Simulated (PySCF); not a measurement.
# 1-hexen-3-yne: a tour of settings, part 2 of 2

PySCF 2.14.0. Atoms count from 0. The steps go on from the part before.

## Step 5: Nuclear shieldings: X3LYP/pcSseg-1 in water

Job settings and geometry (Å):

```
{"job": {"kind": "nmr", "xc": "X3LYP", "basis": "pcSseg-1", "solvent": "water", "pop": false}, "charge": 0, "multiplicity": 1}
C      2.907630     1.040206     0.143476
C      2.373196    -0.117233    -0.229492
C      0.993161    -0.398361    -0.149934
C     -0.179959    -0.661294    -0.091909
C     -1.599210    -0.936992    -0.003670
C     -2.365716     0.258408     0.563555
H      2.301460     1.840926     0.533685
H      3.965999     1.223311     0.070981
H      2.989029    -0.918725    -0.621265
H     -1.973717    -1.180304    -1.003072
H     -1.749936    -1.813776     0.634295
H     -3.428058     0.031536     0.622466
H     -2.230162     1.130910    -0.071686
H     -2.004394     0.500915     1.560489
```

Method: GIAO X3LYP/pcSseg-1 NMR shielding, non-relativistic, IEF-PCM water.

What it wrote:

```text
coarse grid: 11480 points
cycle   1  E = -233.1382711555  dE =  6.612e-01  |g| = 4.141e-01  |ddm| = 3.713e+00
cycle   2  E = -233.1452215209  dE = -6.950e-03  |g| = 3.855e-01  |ddm| = 8.042e-01
cycle   3  E = -233.1845670270  dE = -3.935e-02  |g| = 4.179e-02  |ddm| = 3.920e-01
cycle   4  E = -233.1848316533  dE = -2.646e-04  |g| = 2.486e-02  |ddm| = 4.770e-02
cycle   5  E = -233.1849751288  dE = -1.435e-04  |g| = 8.529e-03  |ddm| = 2.709e-02
cycle   6  E = -233.1849912585  dE = -1.613e-05  |g| = 3.045e-03  |ddm| = 8.181e-03
cycle   7  E = -233.1849934505  dE = -2.192e-06  |g| = 8.522e-04  |ddm| = 2.812e-03
final grid: 110224 points
cycle   8  E = -233.2353859601  dE = -2.942e-05  |g| = 5.769e-03  |ddm| = 3.145e-02
cycle   9  E = -233.2353837227  dE =  2.237e-06  |g| = 6.526e-03  |ddm| = 9.855e-03
cycle  10  E = -233.2353942782  dE = -1.056e-05  |g| = 9.903e-04  |ddm| = 5.138e-03
cycle  11  E = -233.2353944993  dE = -2.211e-07  |g| = 2.774e-04  |ddm| = 8.980e-04
cycle  12  E = -233.2353945165  dE = -1.725e-08  |g| = 8.846e-05  |ddm| = 2.679e-04
cycle  13  E = -233.2353945185  dE = -1.996e-09  |g| = 1.450e-05  |ddm| = 8.567e-05
cycle  14  E = -233.2353945186  dE = -3.593e-11  |g| = 7.635e-06  |ddm| = 1.702e-05
converged SCF energy = -233.2353945186

GIAO shielding tensors (ppm)
atom      isotropic    diamagn.    paramagn.     s11        s22        s33       span
  0 C       46.836     255.273    -208.438    -78.944     59.558    159.893    238.836
  1 C       56.831     262.396    -205.565    -58.486     68.487    160.492    218.979
  2 C       97.562     258.589    -161.027      9.266     11.122    272.297    263.031
  3 C       77.806     266.220    -188.414     -1.439     13.161    221.697    223.136
  4 C      165.874     252.405     -86.531    156.976    165.754    174.892     17.916
  5 C      164.881     247.056     -82.175    151.507    160.421    182.714     31.207
  6 H       25.793      33.288      -7.496     22.142     25.300     29.936      7.794
  7 H       25.998      28.034      -2.036     23.053     25.694     29.248      6.195
  8 H       25.648      29.655      -4.007     22.794     26.209     27.941      5.147
  9 H       29.111      29.809      -0.698     24.008     28.143     35.183     11.175
 10 H       29.108      29.328      -0.220     24.003     28.141     35.181     11.178
 11 H       30.506      27.888       2.618     26.230     27.735     37.551     11.321
 12 H       30.486      31.182      -0.696     26.945     28.904     35.608      8.663
 13 H       30.486      30.942      -0.456     26.943     28.910     35.605      8.662
```

Run time: 12 s. Hardware: 1 thread of Intel Xeon Platinum 8488C, shared host; peak memory 0.74 GiB.

Shifts follow as δ = σ(reference) − σ, with reference shieldings (ppm) from runs at the same level and on the same kind of geometry: ¹H TMS 31.79, ¹³C TMS 183.1. The references are single molecules in the same continuum. Atoms listed in one row are averaged.

```
        atoms                         environment  σ (ppm)  δ (ppm)
           C0                terminal =CH2 carbon     46.8    136.3
           C1                           alkene CH     56.8    126.3
           C3                       alkyne carbon     77.8    105.3
           C2                       alkyne carbon     97.6     85.5
           C5                       methyl carbon    164.9     18.2
           C4                 propargylic sp3 CH2    165.9     17.2
           H8            hydrogen on an alkene CH    25.65     6.14
           H6  hydrogen on a terminal =CH2 carbon    25.79     6.00
           H7  hydrogen on a terminal =CH2 carbon    26.00     5.79
      H9, H10   hydrogen on a propargylic sp3 CH2    29.11     2.68
H11, H12, H13         hydrogen on a methyl carbon    30.49     1.30
```

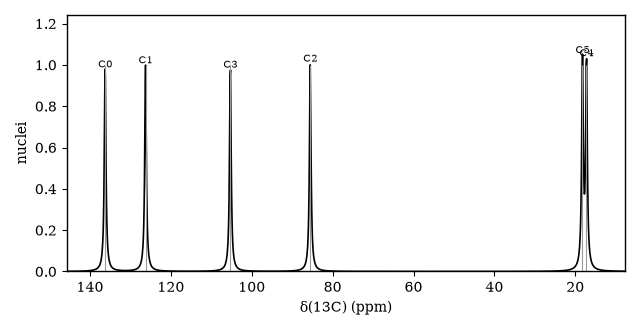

¹³C lines at the computed shifts, without couplings. Lines are broadened to a width of 0.48 ppm (Lorentzian).

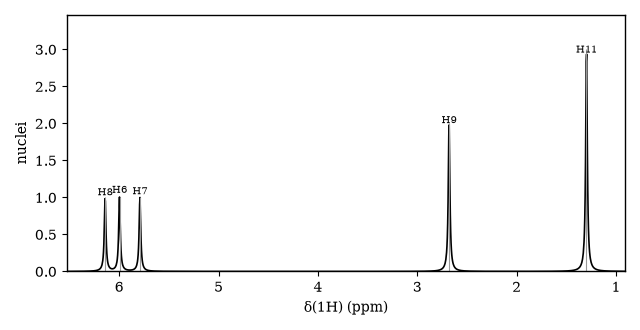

¹H lines at the computed shifts, without couplings. Lines are broadened to a width of 0.02 ppm (Lorentzian).

## Step 6: J couplings: PBE0/MINI

Settings changed since step 5:

```diff
@@ -1,2 +1,2 @@
-{"job": {"kind": "nmr", "xc": "X3LYP", "basis": "pcSseg-1", "solvent": "water", "pop": false}, "charge": 0, "multiplicity": 1}
+{"job": {"kind": "j", "xc": "PBE0", "basis": "MINI", "scf": {"conv": 0.01, "max_cycle": 52}}, "charge": 0, "multiplicity": 1}
 C      2.907630     1.040206     0.143476
```

With the program's defaults for keys left out, this is: PBE0/MINI indirect spin-spin coupling, non-relativistic, gas phase.

What it wrote:

```text
final grid: 110224 points
cycle   1  E = -231.1240860342  dE =  9.917e-01  |g| = 1.369e-01  |ddm| = 5.802e+00
cycle   2  E = -231.1282150623  dE = -4.129e-03  |g| = 1.036e-01  |ddm| = 4.316e-01
cycle   3  E = -231.1311345894  dE = -2.920e-03  |g| = 4.135e-02  |ddm| = 2.063e-01
converged SCF energy = -231.1311345894

Indirect spin-spin couplings (Hz)
  i      j    bonds     total        FC       PSO       DSO        SD
  0 C    1 C    1     43.968    52.832    -9.035     0.171         -
  0 C    2 C    2     -7.380    -7.444     0.097    -0.032         -
  0 C    3 C    3      5.631     6.607    -0.903    -0.073         -
  0 C    4 C    4     -1.642    -1.556    -0.041    -0.044         -
  0 C    5 C    5      0.944     0.979    -0.015    -0.019         -
  0 C    6 H    1     88.012    87.548    -0.345     0.809         -
  0 C    7 H    1     88.628    88.177    -0.328     0.779         -
  0 C    8 H    2     -7.986    -5.792    -1.691    -0.504         -
  0 C    9 H    5      2.597     2.817    -0.036    -0.184         -
  0 C   10 H    5      2.594     2.814    -0.036    -0.184         -
  1 C    2 C    1     56.165    58.592    -2.679     0.252         -
  1 C    3 C    2      0.820     1.402    -0.469    -0.112         -
  1 C    4 C    3      1.484     1.576    -0.035    -0.058         -
  1 C    5 C    4     -0.866    -0.817    -0.015    -0.035         -
  1 C    6 H    2     -8.118    -5.967    -1.694    -0.457         -
  1 C    7 H    2     -5.840    -3.693    -1.680    -0.467         -
  1 C    8 H    1     92.377    91.197     0.163     1.017         -
  1 C    9 H    4     -2.634    -2.405    -0.035    -0.194         -
  1 C   10 H    4     -2.631    -2.403    -0.035    -0.194         -
  1 C   11 H    5     -0.217    -0.011     0.001    -0.207         -
  2 C    3 C    1    107.935   101.256     6.472     0.207         -
  2 C    4 C    2      2.977     3.354    -0.269    -0.108         -
  2 C    5 C    3      2.303     2.439    -0.088    -0.047         -
  2 C    6 H    3      5.376     5.219     0.096     0.061         -
  2 C    7 H    3      9.033     9.361     0.118    -0.446         -
  2 C    8 H    2     -5.069    -4.653    -0.247    -0.169         -
  2 C    9 H    3      4.334     4.521     0.154    -0.341         -
  2 C   10 H    3      4.330     4.518     0.153    -0.340         -
  2 C   11 H    4      0.354     0.615     0.072    -0.332         -
  2 C   12 H    4     -0.320    -0.120    -0.122    -0.078         -
  2 C   13 H    4     -0.319    -0.119    -0.123    -0.077         -
  3 C    4 C    1     44.231    45.989    -1.996     0.238         -
  3 C    5 C    2     -4.081    -4.071    -0.027     0.017         -
  3 C    6 H    4     -1.745    -1.331    -0.315    -0.099         -
  3 C    7 H    4     -1.276    -0.746    -0.181    -0.349         -
  3 C    8 H    3      4.229     4.352     0.245    -0.368         -
  3 C    9 H    2     -8.699    -8.644    -0.012    -0.042         -
  3 C   10 H    2     -8.682    -8.626    -0.012    -0.043         -
  3 C   11 H    3      6.046     6.265     0.166    -0.384         -
  3 C   12 H    3      1.353     1.180     0.093     0.080         -
  3 C   13 H    3      1.362     1.188     0.093     0.081         -
  4 C    5 C    1     21.901    22.170    -0.442     0.173         -
  4 C    6 H    5      0.274     0.407    -0.048    -0.085         -
  4 C    7 H    5      0.175     0.391    -0.008    -0.208         -
  4 C    8 H    4     -1.185    -0.962    -0.016    -0.207         -
  4 C    9 H    1     74.836    73.596     0.260     0.980         -
  4 C   10 H    1     74.895    73.655     0.260     0.979         -
  4 C   11 H    2     -2.797    -2.725     0.099    -0.170         -
  4 C   12 H    2     -3.696    -3.594     0.061    -0.163         -
  4 C   13 H    2     -3.697    -3.595     0.061    -0.163         -
  5 C    7 H    6     -0.169    -0.037     0.014    -0.146         -
  5 C    8 H    5      1.061     1.232     0.023    -0.194         -
  5 C    9 H    2     -4.047    -3.900     0.053    -0.201         -
  5 C   10 H    2     -4.045    -3.898     0.053    -0.201         -
  5 C   11 H    1     71.949    71.113     0.072     0.764         -
  5 C   12 H    1     73.737    72.912     0.038     0.786         -
  5 C   13 H    1     73.760    72.936     0.038     0.787         -
  6 H    7 H    2     -6.489    -4.163     0.767    -3.092         -
  6 H    8 H    3      7.460    10.436     0.133    -3.110         -
  6 H    9 H    6     -1.304    -0.815     0.063    -0.553         -
  6 H   10 H    6     -1.303    -0.813     0.064    -0.554         -
  6 H   11 H    7     -0.357     0.008     0.056    -0.421         -
  6 H   12 H    7      0.300     0.011    -0.145     0.434         -
  6 H   13 H    7      0.301     0.011    -0.145     0.435         -
  7 H    8 H    3      4.733     5.700    -0.300    -0.667         -
  7 H    9 H    6     -1.477    -0.808     0.099    -0.767         -
  7 H   10 H    6     -1.474    -0.806     0.099    -0.767         -
  7 H   11 H    7     -0.551     0.033     0.113    -0.697         -
  7 H   12 H    7     -0.405     0.005     0.045    -0.455         -
  7 H   13 H    7     -0.405     0.005     0.045    -0.454         -
  8 H    9 H    5      0.638     1.194     0.052    -0.609         -
  8 H   10 H    5      0.645     1.200     0.052    -0.607         -
  8 H   11 H    6     -0.550     0.121     0.153    -0.823         -
  8 H   12 H    6     -0.652    -0.081     0.109    -0.680         -
  8 H   13 H    6     -0.651    -0.081     0.109    -0.679         -
  9 H   10 H    2    -11.005    -9.810     0.675    -1.870         -
  9 H   11 H    3      0.999     1.371     0.114    -0.485         -
  9 H   12 H    3      1.218     1.582     0.115    -0.478         -
  9 H   13 H    3      5.206     7.260     0.652    -2.706         -
 10 H   11 H    3      1.010     1.379     0.112    -0.481         -
 10 H   12 H    3      5.203     7.257     0.652    -2.706         -
 10 H   13 H    3      1.204     1.571     0.116    -0.483         -
 11 H   12 H    2     -9.372    -7.757     0.677    -2.292         -
 11 H   13 H    2     -9.364    -7.746     0.677    -2.295         -
 12 H   13 H    2     -9.328    -7.795     0.644    -2.177         -
```

It took 2.6 s on 1 thread of Intel Xeon Platinum 8488C, shared host.

A normal end doesn't make this result sound: the SCF threshold of 0.01 Eh is far too loose; the basis MINI is minimal. Its HOMO lies at -9.06 eV, against -6.66 eV in step 5 (X3LYP/pcSseg-1), a different level, so the two don't compare directly.

## Step 7: What came out

This closing draws on all 2 parts.

| quantity | value |
| --- | --- |
| lowest singlet (revPBE/def2-SVPD) | 4.75 eV (261 nm), f = 0.000 |
| lowest triplet | 3.38 eV |
| ¹³C shifts against TMS (X3LYP/pcSseg-1, water) | 136.3, 126.3, 105.3, 85.5, 18.2, 17.2 ppm |
| ¹H shifts against TMS (X3LYP/pcSseg-1, water, means over atoms taken as alike) | 6.14, 6.00, 5.79, 2.68, 1.30 ppm |
| property runs in this session | 5, of which 1 failed and 2 gave unsound results |

In words: Single values in the summary come from the first sound run of each kind (revPBE/def2-SVPD; X3LYP/pcSseg-1), which need not be the best level. The first singlet state (HOMO−1→LUMO 1.00) lies at 4.75 eV and is dark. The lowest triplet lies 1.37 eV below the lowest singlet. The most deshielded carbon is C0 (terminal =CH2 carbon), at 136.3 ppm: an sp2 carbon of a C=C bond. H8 (hydrogen on an alkene CH) lies farthest downfield among hydrogen, at 6.14 ppm; olefinic region. At X3LYP/pcSseg-1: Shielding is most anisotropic at C2 (span 263 ppm, paramagnetic term -161 ppm).
